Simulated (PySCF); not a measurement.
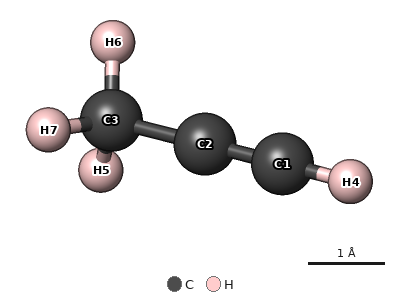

Starting structure of C3H4. The picture is a ball-and-stick view, seen at a tilt.

The start comes from GFN2-xTB.

All numbers below come from PBE0-D3(BJ)/def2-SVP geometry optimisation, gas phase (PySCF).

```xyz
7

C     1.6861   -0.1232   -0.0176
C     0.4932   -0.0347   -0.0076
C    -0.9484    0.0719    0.0039
H     2.7313   -0.2065   -0.0264
H    -1.3802   -0.6547   -0.6841
H    -1.2505    1.0732   -0.3023
H    -1.3282   -0.1211    1.0070
```

### What does the optimiser find from here?

The atom that moves furthest after the best rigid fit is H4 (0.047 Å). By element the largest moves are H 0.047 Å, C 0.021 Å. Among the contacts that change: C1–H4 1.049 → 1.074 Å, C1–C2 1.196 → 1.211 Å, C3–H5 1.090 → 1.101 Å, C2–C3 1.446 → 1.453 Å. Over 2 geometry steps the energy falls by 0.037 eV.

Final geometry:

```xyz
7

C     1.7071   -0.1269   -0.0178
C     0.4998   -0.0361   -0.0080
C    -0.9493    0.0719    0.0039
H     2.7779   -0.2076   -0.0264
H    -1.4059   -0.6548   -0.6860
H    -1.2740    1.0782   -0.3032
H    -1.3523   -0.1198    1.0105
```

The PBE0-D3(BJ)/def2-SVP geometry optimisation behind this (7 atoms in its input) took 1.9 s of wall time on one thread of Intel Xeon 6975P-C, with a peak memory of 0.29 GiB. The host was shared, so the time is rough.
